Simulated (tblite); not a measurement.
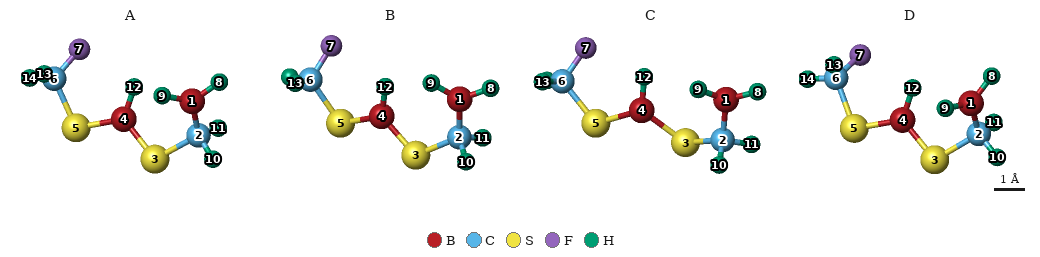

4 geometries from one relaxation of C2H7B2FS2, in shuffled order. Style: ball-and-stick. Shown at a tilt.

These are results of GFN2-xTB geometry optimisation, gas phase (tblite 0.8.0), not measurements. 

Order the frames from highest to lowest energy.

Answer. C, B, A, D. They are steps 0, 36, 58, 99, at +25.2 kcal/mol, +2.98 kcal/mol, +0.94 kcal/mol relative to the last. The atom that moves furthest after the best rigid fit is H13 (1.24 Å). By element the largest moves are H 1.24 Å, F 0.92 Å, S 0.84 Å, B 0.58 Å, C 0.50 Å. Among the contacts that change: S3–B4 1.880 → 1.766 Å, B4–S5 1.902 → 1.790 Å, C2–S3 1.772 → 1.848 Å, C6–F7 1.392 → 1.359 Å. Among the angles between lasting bonds that change: C2–S3–B4 114.8° → 101.3°, B4–S5–C6 110.5° → 100.8°, B1–C2–H11 105.7° → 115.3°. Groups turn about C2–S3 by about 70°, S5–C6 by about 25°. Over 99 geometry steps the energy falls by 25.2 kcal/mol.

Timing: the GFN2-xTB geometry optimisation behind this (14 atoms in its input) needed 1.1 s (wall time) on one thread of Arm Neoverse N1, with a peak memory of 0.18 GiB. The host was shared, so the time is rough.
